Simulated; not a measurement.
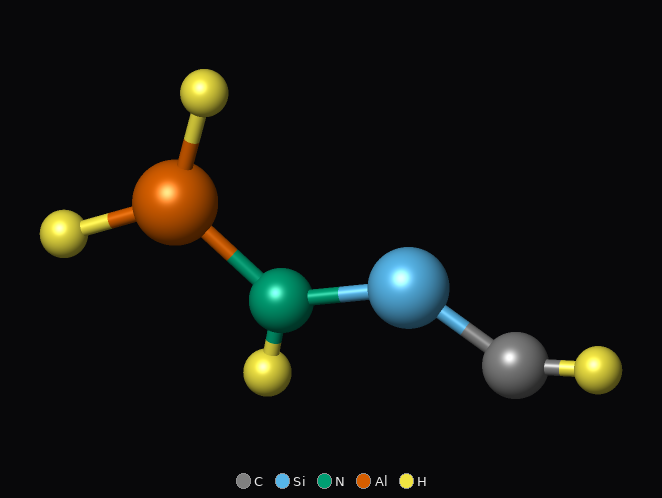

The computed structure is the end point of a PBE0-D4/def2-TZVP optimisation. No frequency run is at hand to confirm it as a minimum. Level of theory: RKS PBE0-D4/def2-TZVPP.

Predict the main results.

The species is CH4AlNSi.
- HOMO energy (Kohn–Sham orbital): −6.07 eV
- LUMO energy (Kohn–Sham orbital): −2.75 eV
- HOMO–LUMO gap: 3.32 eV
- dispersion correction: −14.7 kJ/mol

The PBE0-D4/def2-TZVPP run behind this (8 atoms in its input) took 3.8 s on 2 threads of Arm Neoverse V1. The host was shared with other jobs. The program was a development build.
